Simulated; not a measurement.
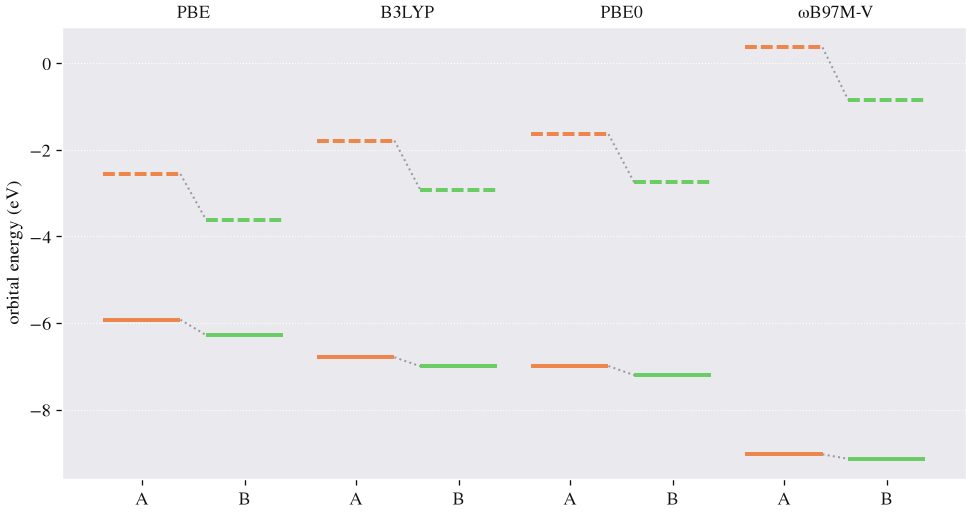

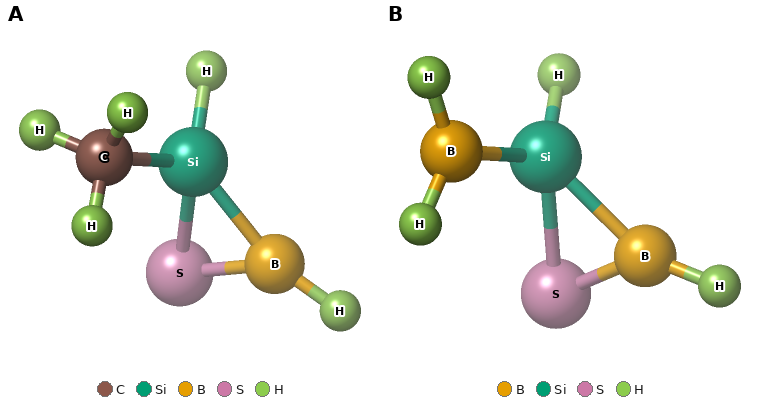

One change: A, CH₅BSSi (SMILES C[Si@H]1BS1), becomes B, B₂SiH₄S (SMILES B[Si@H]1BS1). CH₃ on Si is replaced by BH₂. HOMO (solid) and LUMO (dashed) computed in def2-TZVPP at PBE0-D4/def2-TZVP geometries, both minima by their frequencies, gas phase. Empty levels above zero depend strongly on the basis.

What does the change do to HOMO and LUMO?

PBE: the HOMO falls by 0.36 eV, the LUMO falls by 1.05 eV, and the separation goes from 3.37 to 2.67 eV. B3LYP: the HOMO falls by 0.21 eV, the LUMO falls by 1.13 eV, and the separation goes from 5.00 to 4.08 eV. PBE0: the HOMO falls by 0.21 eV, the LUMO falls by 1.12 eV, and the separation goes from 5.36 to 4.45 eV. ωB97M-V: the HOMO falls by 0.10 eV, the LUMO falls by 1.21 eV, and the separation goes from 9.40 to 8.29 eV.

Do the functionals agree on the effect?

They agree on the direction for both levels; the HOMO shift lies between −0.36 and −0.10 eV and the LUMO shift between −1.21 and −1.05 eV, while the separations themselves differ by up to 6.0 eV between functionals.
